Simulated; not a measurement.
## AlNH5ClO: geometry relaxation

The run: geometry relaxation of AlNH5ClO. Method and program: RKS PBE0/def2-SVP.

The input holds or restrains some coordinates. It belongs to a series of runs on one base structure; here: pulled along the bonds that form and break, towards end B. Figures and captions count atoms from 1; the log counts them from 0 in places.

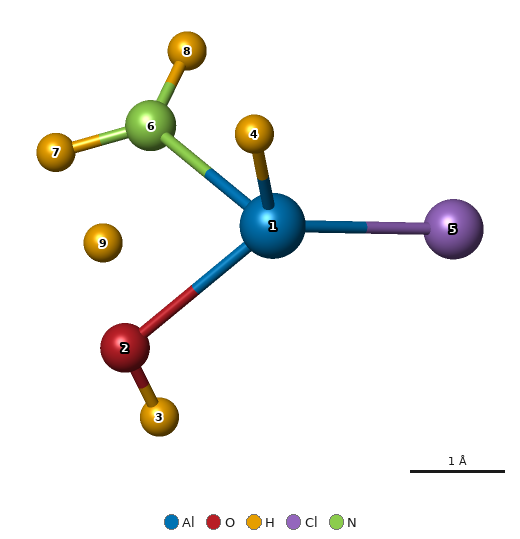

Fig. 1: The input geometry (ball-and-stick view, seen at a tilt; atoms are numbered from 1 in the order of the input). Sticks mark near contacts.

### Input file
```yaml
crystal:
  periodic: [false, false, false]
  atoms:
    - { symbol: Al, position_ang: [0.0, 0.0, 0.0] }
    - { symbol: O, position_ang: [0.0, 0.0, 2.13] }
    - { symbol: H, position_ang: [-0.9095, -0.2814, 2.4671] }
    - { symbol: H, position_ang: [1.351, 0.0, -0.78] }
    - { symbol: Cl, position_ang: [-1.9312, 0.0, -1.115] }
    - { symbol: "N", position_ang: [0.0995, 2.1044, 0.7] }
    - { symbol: H, position_ang: [0.493, 2.3259, 1.659] }
    - { symbol: H, position_ang: [-0.2465, 2.8877, 0.0753] }
    - { symbol: H, position_ang: [0.0609, 1.2889, 1.7979] }
basis:
  gaussian: { orbitals: def2-SVP }
hamiltonian:
  xc: pbe0
relax:
  f_tol: 0.15
  max_steps: 25
  restrain:
    - { distance: [0, 5], at: 1.92, k: 30.0 }
    - { distance: [8, 1], at: 1.01, k: 30.0 }
    - { distance: [0, 1], at: 2.98, k: 30.0 }
    - { distance: [8, 5], at: 2.26, k: 30.0 }
```

Hardware: 2 threads of Arm Neoverse V1, 24 GiB of memory available, shared host.

Command:
```bash
dft run input.yaml --threads 2 --pin off --max-ram 3072MiB --backend cpu --events-out ev --progress --plain --runs-dir out
```

### Log
```
The last accepted step is kept in [file] (removed where the run ends without a failure and the disk answers)
Engine: dft, aarch64-unknown-linux-gnu
Functional definition: PBE0
  parameter a = 0.25
  parameter kappa = 0.804
  parameter beta = 0.06672455060314922
  exchange = (1 - a)*pbe_x(kappa = kappa, mu = beta*pi^2/3) + a*exact_x
  correlation = pbe_c(beta = beta)
922 factors; integrals over basis functions are off by at most 2.9e-4 eV
mean field evaluation 1: about -22711.1946 eV, gradient 6.1e1 eV
mean field evaluation 2: about -22692.2310 eV, gradient 1.0e2 eV
mean field evaluation 4: about -22718.3621 eV, gradient 8.7e0 eV
mean field evaluation 8: about -22718.5190 eV, gradient 4.6e-1 eV
mean field evaluation 16: about -22718.5196 eV, gradient 5.3e-5 eV
mean field -22718.51962078 eV, -834.8901968979 hartree, gradient 5.3e-5 eV, S^2 0.000000; 0 other end points of the search recorded, 0 dependent functions left out
the calculation of the forces begins
reference -22718.51964885 eV, -834.8901979297 hartree; 25, 25 occupied and 64, 64 virtual orbitals, 922 factors
relax step   1: F+E_penalty+E_count = -22718.51962078 eV  Δ(F+E_penalty+E_count) = +0.000e0 eV  max|allowed force component| = 3.591e0 eV/Å  E_restraint = 25.67668860 eV  max|allowed force component, restraints' pulls added| = 2.805e1 eV/Å  Δτ_max = 0.0000 Å  (27 SCF iters, accepted)
  distance Al 0 - N 5 = 2.2200 Å
  distance H 8 - O 1 = 1.3324 Å
  distance Al 0 - O 1 = 2.1300 Å
  distance H 8 - N 5 = 1.3682 Å
these checks for a lower state are left out or cut short: starts, cluster_reference, orbital_swaps, neighbouring_geometries, increment
922 factors; integrals over basis functions are off by at most 7.0e-4 eV
mean field -22719.01659095 eV, -834.9084602147 hartree, gradient 1.2e-5 eV, S^2 0.000000; 0 other end points of the search recorded, 0 dependent functions left out
[... from here on the field's lines of each further geometry are left out, up to the last ...]
relax step   2: F+E_penalty+E_count = -22719.01659095 eV  Δ(F+E_penalty+E_count) = -4.970e-1 eV  max|allowed force component| = 4.050e0 eV/Å  E_restraint = 11.95473915 eV  max|allowed force component, restraints' pulls added| = 1.889e1 eV/Å  Δτ_max = 0.1948 Å  (34 SCF iters, accepted)
relax step   3: F+E_penalty+E_count = -22719.60223065 eV  Δ(F+E_penalty+E_count) = -5.856e-1 eV  max|allowed force component| = 4.079e0 eV/Å  E_restraint = 3.96091222 eV  max|allowed force component, restraints' pulls added| = 9.326e0 eV/Å  Δτ_max = 0.1948 Å  (30 SCF iters, accepted)
relax step   4: F+E_penalty+E_count = -22720.30261979 eV  Δ(F+E_penalty+E_count) = -7.004e-1 eV  max|allowed force component| = 2.810e0 eV/Å  E_restraint = 0.39484244 eV  max|allowed force component, restraints' pulls added| = 3.292e0 eV/Å  Δτ_max = 0.1947 Å  (29 SCF iters, accepted)
relax step   5: F+E_penalty+E_count = -22720.77867742 eV  Δ(F+E_penalty+E_count) = -4.761e-1 eV  max|allowed force component| = 1.219e0 eV/Å  E_restraint = 0.05031750 eV  max|allowed force component, restraints' pulls added| = 6.478e-1 eV/Å  Δτ_max = 0.1949 Å  (28 SCF iters, accepted)
relax step   6: F+E_penalty+E_count = -22720.91502071 eV  Δ(F+E_penalty+E_count) = -1.363e-1 eV  max|allowed force component| = 1.362e0 eV/Å  E_restraint = 0.04992150 eV  max|allowed force component, restraints' pulls added| = 1.072e0 eV/Å  Δτ_max = 0.1949 Å  (28 SCF iters, accepted)
relax step   7: F+E_penalty+E_count = -22721.00707103 eV  Δ(F+E_penalty+E_count) = -9.205e-2 eV  max|allowed force component| = 1.306e0 eV/Å  E_restraint = 0.05262514 eV  max|allowed force component, restraints' pulls added| = 8.844e-1 eV/Å  Δτ_max = 0.1949 Å  (28 SCF iters, accepted)
relax step   8: F+E_penalty+E_count = -22721.07397760 eV  Δ(F+E_penalty+E_count) = -6.691e-2 eV  max|allowed force component| = 1.310e0 eV/Å  E_restraint = 0.05025931 eV  max|allowed force component, restraints' pulls added| = 3.497e-1 eV/Å  Δτ_max = 0.2000 Å  (29 SCF iters, accepted)
relax step   9: F+E_penalty+E_count = -22721.10244243 eV  Δ(F+E_penalty+E_count) = -2.846e-2 eV  max|allowed force component| = 1.483e0 eV/Å  E_restraint = 0.05034172 eV  max|allowed force component, restraints' pulls added| = 7.307e-2 eV/Å  Δτ_max = 0.1500 Å  (29 SCF iters, accepted)
relax step  10: F+E_penalty+E_count = -22721.06674850 eV  Δ(F+E_penalty+E_count) = +3.569e-2 eV  max|allowed force component| = 1.298e0 eV/Å  E_restraint = 0.04533172 eV  max|allowed force component, restraints' pulls added| = 9.245e-1 eV/Å  Δτ_max = 0.1928 Å  (29 SCF iters, rejected (line search))
relax step  11: F+E_penalty+E_count = -22721.10915700 eV  Δ(F+E_penalty+E_count) = -6.715e-3 eV  max|allowed force component| = 1.245e0 eV/Å  E_restraint = 0.04974684 eV  max|allowed force component, restraints' pulls added| = 2.538e-1 eV/Å  Δτ_max = 0.0940 Å  (29 SCF iters, accepted)
the calculation of the forces begins
reference -22721.11190406 eV, -834.9854615514 hartree; 25, 25 occupied and 64, 64 virtual orbitals, 922 factors
relax step  12: F+E_penalty+E_count = -22721.11187495 eV  Δ(F+E_penalty+E_count) = -2.718e-3 eV  max|allowed force component| = 1.327e0 eV/Å  E_restraint = 0.05001354 eV  max|allowed force component, restraints' pulls added| = 1.072e-1 eV/Å  Δτ_max = 0.0291 Å  (28 SCF iters, accepted)
  distance Al 0 - N 5 = 1.8693 Å
  distance H 8 - O 1 = 0.9885 Å
  distance Al 0 - O 1 = 2.9628 Å
  distance H 8 - N 5 = 2.2569 Å
922 factors; integrals over basis functions are off by at most 1.1e-3 eV
mean field evaluation 96: about -22721.0988 eV, gradient 8.1e-2 eV
```

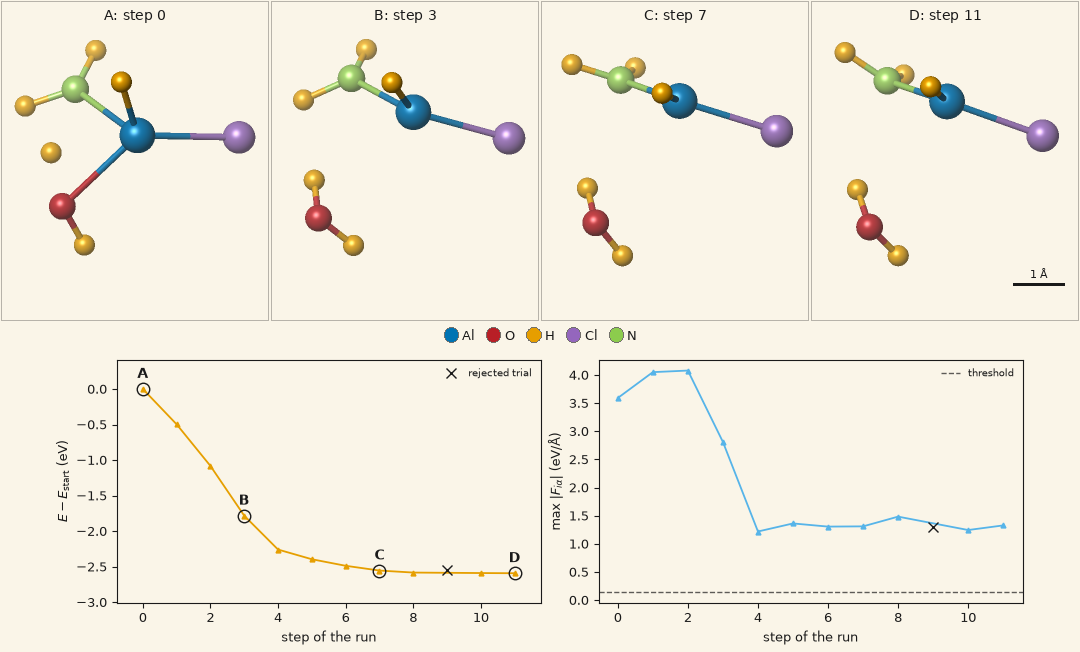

Fig. 2: Frames of the restrained relaxation (ball-and-stick view, seen at a tilt) above the curves, on which the letters mark them (the first geometry is step 0 here and step 1 in the log).

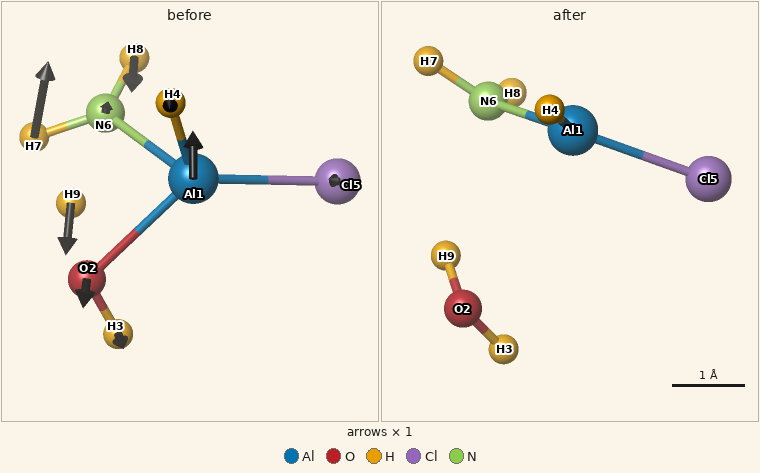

Fig. 3: Before (left) and after (right) the restrained relaxation, at one scale (ball-and-stick view, seen at a tilt). The black arrows give the displacements, at true length. The energy falls by 2.592 eV in 11 geometry steps. Largest force component: 3.6 eV/Å at the start, 1.3 eV/Å at the end. The line search rejected the trial step at point 9 (counted from 0) and went back. H7 moves most after the best rigid fit: 1.13 Å. Largest moves by element: H 1.13 Å, Al 0.70 Å, O 0.42 Å, Cl 0.18 Å, N 0.17 Å. Distances before and after: Al1–O2 2.130 → 2.963 Å, Al1–N6 2.220 → 1.869 Å, O2–H9 1.332 → 0.989 Å, Al1–Cl5 2.230 → 2.111 Å. New bonds form: O2–H9 (1.33 → 0.99 Å). Bonds break: Al1–O2 (2.13 → 2.96 Å). Among the angles that change: H4–Al1–N6 96.8° → 122.8°, Cl5–Al1–N6 101.3° → 114.4°, H7–N6–H8 120.0° → 110.2°. (Atoms are counted from 1 in the order of the input.)

```
mean field -22721.11187495 eV, -834.9854604816 hartree, gradient 5.8e-6 eV, S^2 0.000000; 1 other end points of the search recorded, 0 dependent functions left out
the calculation of the forces begins
reference -22721.11190406 eV, -834.9854615514 hartree; 25, 25 occupied and 64, 64 virtual orbitals, 922 factors
Total energy: -22721.11190406 eV, -834.9854615514 hartree
Atom 0 at     0.136357     0.557552    -0.381435 Å, force    -0.072590     1.191726     1.241723 eV/Å
Atom 1 at    -0.179607    -0.163134     2.474991 Å, force     0.039431     0.767795    -0.596264 eV/Å
Atom 2 at    -1.122040    -0.326553     2.610063 Å, force     0.072686     0.041841    -0.023773 eV/Å
Atom 3 at     1.445805    -0.216102    -0.764541 Å, force     0.018418    -0.004644    -0.004021 eV/Å
Atom 4 at    -1.770939    -0.039290    -1.061877 Å, force     0.011447    -0.000782     0.012462 eV/Å
Atom 5 at     0.154097     2.182394     0.542629 Å, force     0.058637    -1.327221    -0.658905 eV/Å
Atom 6 at     1.016087     2.699516     0.703545 Å, force    -0.107161    -0.043446    -0.018081 eV/Å
Atom 7 at    -0.635245     2.820556     0.498379 Å, force     0.027797     0.001362     0.005571 eV/Å
Atom 8 at    -0.127316     0.810561     2.312545 Å, force    -0.048665    -0.626631     0.041289 eV/Å
Dipole moment:    -0.022135     0.513836     0.149387 e Å
```

### Trajectory as extended XYZ (Å, eV, eV/Å), 12 frames, from step=1 to step=12
```
9
Properties=species:S:1:pos:R:3:forces:R:3 step=1 energy=-22718.51962
Al    0.0000    0.0000    0.0000   -0.7562   3.5909   1.6237
O     0.0000    0.0000    2.1300   -1.2548   0.4595  -1.8111
H    -0.9095   -0.2814    2.4671    1.7098   0.8566  -0.5282
H     1.3510    0.0000   -0.7800    0.1658  -0.9226  -0.0084
Cl   -1.9312    0.0000   -1.1150    1.1940  -0.4080   0.9430
N     0.0995    2.1044    0.7000    0.4252  -2.1096   0.1997
H     0.4930    2.3259    1.6590    0.8432   2.2263  -1.7951
H    -0.2465    2.8877    0.0753    0.2135  -0.9489   2.0706
H     0.0609    1.2889    1.7979   -2.5404  -2.7441  -0.6942
9
Properties=species:S:1:pos:R:3:forces:R:3 step=2 energy=-22719.01659
Al   -0.0020    0.1038   -0.1208   -0.7082   4.0504   1.8004
O     0.0049    0.0289    2.2696   -0.1685   1.9320  -2.4117
H    -0.9097   -0.2776    2.4711    0.7070   0.8491  -0.0435
H     1.3608   -0.0097   -0.7868    0.6398  -1.0527  -0.2890
Cl   -1.9273   -0.0033   -1.1118    0.7176  -0.4261   0.5548
N     0.1224    2.1060    0.5967    0.9238  -2.7933   2.0312
H     0.4918    2.3378    1.6137   -0.3076   0.7528  -3.0779
H    -0.2530    2.8946    0.0773   -0.2206   0.2019   0.7072
H     0.0293    1.1449    1.9253   -1.5832  -3.5141   0.7285
9
Properties=species:S:1:pos:R:3:forces:R:3 step=3 energy=-22719.60223
Al   -0.0061    0.2116   -0.2303   -0.3469   4.0785   1.7037
O     0.0104    0.0495    2.3820   -0.0685   0.4415  -1.4752
H    -0.9089   -0.2675    2.4743    0.4214   0.6729   0.0911
H     1.3723   -0.0243   -0.7924    0.7927  -1.1369  -0.3610
Cl   -1.9238   -0.0092   -1.1087    0.2020  -0.4388   0.1894
N     0.1496    2.1069    0.5016    1.2230  -2.8376   3.0684
H     0.4780    2.3349    1.5642   -0.6976   0.0119  -3.7414
H    -0.2601    2.9071    0.0738   -0.6243   0.8383  -0.0450
H     0.0058    1.0165    2.0699   -0.9017  -1.6300   0.5700
9
Properties=species:S:1:pos:R:3:forces:R:3 step=4 energy=-22720.30262
Al   -0.0016    0.3724   -0.3400    0.3571   2.8100   1.2627
O     0.0092    0.0155    2.5064   -0.0363  -1.1428  -0.5215
H    -0.9155   -0.2686    2.4891    0.0657   0.1595   0.1895
H     1.3964   -0.0708   -0.8037    0.2164  -0.8823  -0.1937
Cl   -1.9240   -0.0243   -1.1092    0.0777  -0.2798   0.0502
N     0.1899    2.1139    0.4396    0.0601  -1.2097   1.3724
H     0.4595    2.3266    1.4526   -0.1541  -0.1381  -2.1704
H    -0.2828    2.9341    0.0710   -0.2322  -0.0522   0.1068
H    -0.0139    0.9266    2.2285   -0.3545   0.7353  -0.0961
9
Properties=species:S:1:pos:R:3:forces:R:3 step=5 energy=-22720.77868
Al    0.0645    0.5237   -0.4213    0.4666   1.2189   1.1226
O    -0.0189   -0.0615    2.4946   -0.3839   0.5792  -0.6492
H    -0.9551   -0.3022    2.5879    0.2839  -0.0025   0.0305
H     1.4047   -0.2386   -0.8278   -0.3962  -0.0049   0.0762
Cl   -1.8626   -0.0552   -1.0976    0.2279   0.0356   0.0187
N     0.1651    2.1835    0.4355   -0.3159  -1.0139  -0.2990
H     0.5979    2.4023    1.3382    0.1942   0.0085  -0.6478
H    -0.4027    2.9777    0.1380   -0.0003  -0.2290   0.1790
H    -0.0757    0.8958    2.2870   -0.0762  -0.5918   0.1689
9
Properties=species:S:1:pos:R:3:forces:R:3 step=6 energy=-22720.91502
Al    0.0893    0.5327   -0.4154    0.1752   1.3622   1.2584
O    -0.0411   -0.0659    2.4818   -0.2852   0.7603  -0.6148
H    -0.9614   -0.3399    2.6068    0.1629  -0.0314   0.0100
H     1.3801   -0.2655   -0.8236   -0.0476  -0.0430   0.0545
Cl   -1.8167   -0.0511   -1.1078    0.0041   0.0074  -0.0393
N     0.1247    2.1862    0.4592    0.4348  -1.1381   0.2127
H     0.7522    2.4678    1.2387   -0.3672  -0.2010  -1.0724
H    -0.4729    2.9634    0.1974   -0.0876  -0.0326   0.1125
H    -0.1369    0.8978    2.2971    0.0106  -0.6838   0.0785
9
Properties=species:S:1:pos:R:3:forces:R:3 step=7 energy=-22721.00707
Al    0.0981    0.5420   -0.3990    0.0205   1.3060   1.1756
O    -0.0610   -0.0790    2.4965   -0.2394   0.7752  -0.6426
H    -0.9713   -0.3818    2.6107    0.0621  -0.0699   0.0329
H     1.3832   -0.2644   -0.7970    0.0170  -0.0322   0.0577
Cl   -1.8027   -0.0384   -1.1146    0.0228   0.0153   0.0007
N     0.1048    2.1864    0.4862    0.7214  -1.0338   0.1142
H     0.8733    2.5300    1.0992   -0.6761  -0.3071  -0.8844
H    -0.5211    2.9500    0.2494   -0.0447  -0.0501   0.0954
H    -0.1861    0.8806    2.3029    0.1162  -0.6033   0.0507
9
Properties=species:S:1:pos:R:3:forces:R:3 step=8 energy=-22721.07398
Al    0.1012    0.5629   -0.4203    0.0273   1.1288   1.3102
O    -0.0821   -0.1086    2.4609   -0.2045   0.7728  -0.4916
H    -0.9935   -0.3609    2.6586    0.0758  -0.0491  -0.0117
H     1.3891   -0.3038   -0.7070   -0.0699   0.1443   0.0035
Cl   -1.7779   -0.0114   -1.1888   -0.0108   0.0283  -0.0134
N     0.0988    2.1898    0.5004    0.3430  -1.1752  -0.4435
H     0.9480    2.5816    0.9210   -0.3338  -0.1041  -0.3073
H    -0.6109    2.9116    0.3997    0.0656  -0.1184  -0.0045
H    -0.1555    0.8641    2.3098    0.1073  -0.6274  -0.0418
9
Properties=species:S:1:pos:R:3:forces:R:3 step=9 energy=-22721.10244
Al    0.1137    0.5610   -0.3866   -0.0552   1.1970   1.1407
O    -0.1438   -0.1559    2.4796    0.0649   0.7451  -0.6201
H    -1.0623   -0.3474    2.7014   -0.0171   0.0131  -0.0298
H     1.4129   -0.2369   -0.7488    0.0522  -0.0053   0.0282
Cl   -1.7658   -0.0223   -1.1518    0.0063   0.0324   0.0478
N     0.1309    2.1921    0.5256   -0.0274  -1.4831  -0.6312
H     0.9928    2.6541    0.7976    0.0086   0.0322  -0.0517
H    -0.6195    2.8680    0.4277   -0.0167   0.0184   0.0338
H    -0.1416    0.8127    2.2896   -0.0156  -0.5497   0.0825
9
Properties=species:S:1:pos:R:3:forces:R:3 step=10 energy=-22721.06675 accepted=F
Al    0.1464    0.5390   -0.3759   -0.0855   1.2979   1.2895
O    -0.1918   -0.1356    2.4932   -0.6000   0.6827  -0.5599
H    -1.1495   -0.3464    2.5374    0.8201   0.3578  -0.0142
H     1.4661   -0.1929   -0.7907    0.0262  -0.0892  -0.0320
Cl   -1.7813   -0.0264   -1.0361    0.0641  -0.0476   0.0405
N     0.1769    2.1581    0.5573    0.4459  -0.6765  -0.6425
H     1.0470    2.7227    0.6257   -0.9245  -0.4782  -0.0276
H    -0.6543    2.7569    0.5517    0.4052  -0.0932  -0.0113
H    -0.1422    0.8501    2.3718   -0.1515  -0.9538  -0.0426
9
Properties=species:S:1:pos:R:3:forces:R:3 step=11 energy=-22721.10916
Al    0.1294    0.5596   -0.3808   -0.0702   1.1846   1.2287
O    -0.1647   -0.1613    2.4787   -0.1059   0.7335  -0.5955
H    -1.1045   -0.3453    2.6238    0.2024   0.0858  -0.0446
H     1.4370   -0.2267   -0.7433    0.0209  -0.0033  -0.0115
Cl   -1.7743   -0.0258   -1.0832    0.0231   0.0021   0.0218
N     0.1472    2.1865    0.5395    0.1386  -1.2451  -0.6330
H     1.0162    2.6937    0.7156   -0.2538  -0.1049  -0.0494
H    -0.6359    2.8331    0.4784    0.0900  -0.0279   0.0198
H    -0.1332    0.8116    2.3056   -0.0452  -0.6248   0.0638
9
Properties=species:S:1:pos:R:3:forces:R:3 step=12 energy=-22721.11187
Al    0.1364    0.5576   -0.3814   -0.0726   1.1917   1.2417
O    -0.1796   -0.1631    2.4750    0.0394   0.7678  -0.5963
H    -1.1220   -0.3266    2.6101    0.0727   0.0418  -0.0238
H     1.4458   -0.2161   -0.7645    0.0184  -0.0046  -0.0040
Cl   -1.7709   -0.0393   -1.0619    0.0114  -0.0008   0.0125
N     0.1541    2.1824    0.5426    0.0586  -1.3272  -0.6589
H     1.0161    2.6995    0.7035   -0.1072  -0.0434  -0.0181
H    -0.6352    2.8206    0.4984    0.0278   0.0014   0.0056
H    -0.1273    0.8106    2.3125   -0.0487  -0.6266   0.0413
```

### Key numbers

| quantity | value |
| --- | --- |
| outcome | converged under the restraints of the input |
| total energy | −22721.1119 eV |
| mean-field energy | −22721.1119 eV |
| largest force (length of the vector) at the end, held atoms and coordinates included | 1.723 eV/Å |
| wall time | 28 s (CPU time 54 s) |
| peak memory | 0.17 GiB |
